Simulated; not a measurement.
# Dopants and impurities in SiC

Foreign atoms in SiC (F4̄3m): Pt on a Si site (Pt_Si); Cu on a Si site (Cu_Si); Al on a Si site (Al_Si); P on a Si site (P_Si); Ag on a Si site (Ag_Si); Fe on a Si site (Fe_Si). All were run with r²SCAN. Each line is the lowest formation energy of one defect, its slope the charge, its dots the transition levels. Chemical potentials are those of the pure elements.

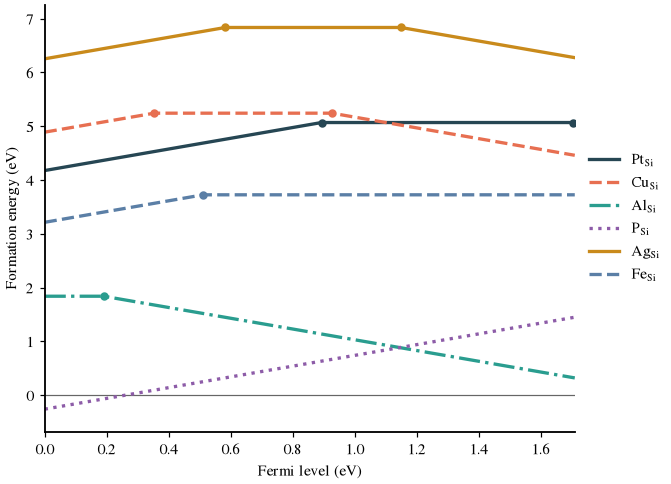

P_Si is a donor for every position of the Fermi level in the gap. Al_Si is an acceptor with its level in the gap, 0.19 eV above the valence edge. Fe_Si is a donor with its level in the gap, 1.20 eV below the conduction edge. Cu_Si and Ag_Si can act either way, depending on the Fermi level.

| defect | charge states | transition levels above the valence edge (eV) |
| --- | --- | --- |
| Pt_Si | +1 to −1 | +1/0 at 0.89 and 0/−1 at 1.71 |
| Cu_Si | +1 to −1 | +1/0 at 0.35 and 0/−1 at 0.93 |
| Al_Si | 0 to −1 | 0/−1 at 0.19 |
| P_Si | +1 to 0 | none, +1 throughout |
| Ag_Si | +1 to −1 | +1/0 at 0.58 and 0/−1 at 1.15 |
| Fe_Si | +1 to 0 | +1/0 at 0.51 |

Charged states carry finite-size corrections of up to 0.57 eV. Levels within about 0.2 eV of a band edge can't be told from shallow ones in a cell of 54 atoms. The gap is 1.71 eV in r²SCAN, as a rule still less than the measured one. Compounds of the foreign elements can set lower chemical potentials, which raises each defect's energy by an amount of its own and leaves its levels alone; so compare slopes and levels rather than heights.

Values given without a source come from calculations.

Measured cost of this study's runs, whether or not they are used above, on shared hosts:

| run | level | formula | atoms | charge | k-mesh | cutoff | hardware | runs | wall time |
| --- | --- | --- | --- | --- | --- | --- | --- | --- | --- |
| relaxation of atoms | r2SCAN, spin-polarised | Si26PtC27; CuSi26C27; Si26AgC27 | 54 | -1 to +1 | 2×2×2 | 500 eV | 4 threads of Arm Neoverse V2 | 9 | 4.5 to 8.9 min each |
| relaxation of atoms | r2SCAN | various | 2 to 54 | -1 to +1 | 2×2×2 to 6×6×6 | 500 eV | 4 threads of Arm Neoverse V2 | 8 | 0.94 s to 4.2 min each |
| SCF and fields at the nuclei, from a saved state | r2SCAN, spin-polarised | Si26PtC27; CuSi26C27; Si26AgC27 | 54 | -1 to +1 | 2×2×2 | 500 eV | 4 threads of Arm Neoverse V2 | 9 | 44 to 51 s each |
| SCF, from a saved state | r2SCAN | Si26PtC27; CuSi26C27; Si26AgC27 | 54 | -1 to +1 | 2×2×2 | 500 eV | 4 threads of Arm Neoverse V2 | 7 | 21 to 33 s each |
| SCF and bands | r2SCAN | SiC | 2 | 0 | 6×6×6 | 500 eV | 4 threads of Arm Neoverse V2 | 3 | 1.6 s each |
| place-levels (post-processing) | r2SCAN | Si26PtC27; CuSi26C27; Si26AgC27 | 54 | 0 | – | – | 4 threads of Arm Neoverse V2 | 3 | 0.32 to 0.45 s each |
| SCF, from a saved state | r2SCAN, spin-polarised | CuSi26C27; Si26AgC27 | 54 | 0 | 2×2×2 | 500 eV | 4 threads of Arm Neoverse V2 | 8 | 89 s to 2 min each |
| relaxation of atoms | r2SCAN | AlSi26C27; SiC | 2 to 54 | -1 to +1 | 2×2×2 to 6×6×6 | 500 eV | 4 threads of Intel Xeon Platinum 8259CL at 2.50GHz (Skylake/Cascade Lake) | 3 | 2 s to 2.8 min each |
| relaxation of atoms | r2SCAN, spin-polarised | AlSi26C27 | 54 | 0 to +1 | 2×2×2 | 500 eV | 4 threads of Intel Xeon Platinum 8259CL at 2.50GHz (Skylake/Cascade Lake) | 2 | 5.6 to 7.1 min each |
| SCF, from a saved state | r2SCAN | AlSi26C27 | 54 | -1 to +1 | 2×2×2 | 500 eV | 4 threads of Intel Xeon Platinum 8259CL at 2.50GHz (Skylake/Cascade Lake) | 2 | 30 to 35 s each |
| SCF, from a saved state | r2SCAN, spin-polarised | AlSi26C27 | 54 | 0 | 2×2×2 | 500 eV | 4 threads of Intel Xeon Platinum 8259CL at 2.50GHz (Skylake/Cascade Lake) | 3 | 83 s to 5.8 min each |
| SCF and fields at the nuclei, from a saved state | r2SCAN, spin-polarised | AlSi26C27 | 54 | 0 to +1 | 2×2×2 | 500 eV | 4 threads of Intel Xeon Platinum 8259CL at 2.50GHz (Skylake/Cascade Lake) | 2 | 59 to 64 s each |
| SCF and bands | r2SCAN | SiC | 2 | 0 | 6×6×6 | 500 eV | 4 threads of Intel Xeon Platinum 8259CL at 2.50GHz (Skylake/Cascade Lake) | 1 | 2.9 s |
| place-levels (post-processing) | r2SCAN | AlSi26C27 | 54 | 0 | – | – | 4 threads of Intel Xeon Platinum 8259CL at 2.50GHz (Skylake/Cascade Lake) | 1 | 0.97 s |
| relaxation of atoms | r2SCAN | Si26PC27; SiC; FeSi26C27 | 2 to 54 | -1 to +1 | 2×2×2 to 6×6×6 | 500 eV | 4 threads of Arm Neoverse V1 | 5 | 1.1 s to 3.8 min each |
| relaxation of atoms | r2SCAN, spin-polarised | Si26PC27; FeSi26C27 | 54 | -1 to +1 | 2×2×2 | 500 eV | 4 threads of Arm Neoverse V1 | 5 | 5.8 to 15 min each |
| SCF, from a saved state | r2SCAN | Si26PC27; FeSi26C27 | 54 | -1 to +1 | 2×2×2 | 500 eV | 4 threads of Arm Neoverse V1 | 5 | 24 to 44 s each |
| SCF, from a saved state | r2SCAN, spin-polarised | Si26PC27 | 54 | 0 | 2×2×2 | 500 eV | 4 threads of Arm Neoverse V1 | 3 | 62 to 100 s each |
| SCF and fields at the nuclei, from a saved state | r2SCAN, spin-polarised | Si26PC27; FeSi26C27 | 54 | -1 to +1 | 2×2×2 | 500 eV | 4 threads of Arm Neoverse V1 | 5 | 53 to 67 s each |
| SCF and bands | r2SCAN | SiC | 2 | 0 | 6×6×6 | 500 eV | 4 threads of Arm Neoverse V1 | 2 | 1.8 to 2 s each |
| place-levels (post-processing) | r2SCAN | Si26PC27; FeSi26C27 | 54 | 0 | – | – | 4 threads of Arm Neoverse V1 | 2 | 0.41 s each |

Each time is that of one step. Some steps read the files of earlier runs, which need not all be listed here.
